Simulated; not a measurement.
# Neighbours in BiSb, shell by shell

BiSb, cubic, space group F4̄3m (No. 216); a = 7.142 Å. This is the relaxed structure, by PBE.

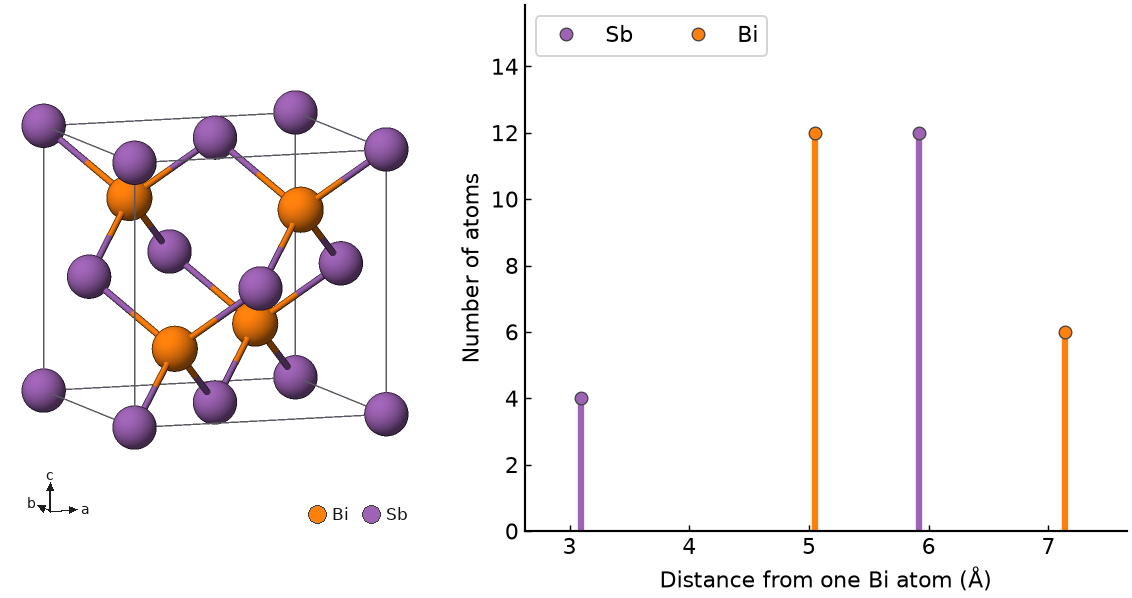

Counting outward from one Bi, the atoms come in shells: 4 Sb at 3.09 Å, 12 Bi at 5.05 Å, 12 Sb at 5.92 Å and 6 Bi at 7.14 Å. A pair distribution function has its peaks at these distances, each broadened by the atoms' motion. The nearest other Bi atoms lie 5.05 Å away, 1.63 times as far as the first shell.

| distance (Å) | element | atoms |
| --- | --- | --- |
| 3.093 | Sb | 4 |
| 5.050 | Bi | 12 |
| 5.922 | Sb | 12 |
| 7.142 | Bi | 6 |

The structure was constructed for the calculation and doesn't come from an experiment.

Cost of the run (cell relaxation, PBE, BiSb, 2 atoms, k-mesh 10×10×10, cutoff 420 eV): 15 s of wall time on 2 threads of Arm Neoverse V2, shared host.
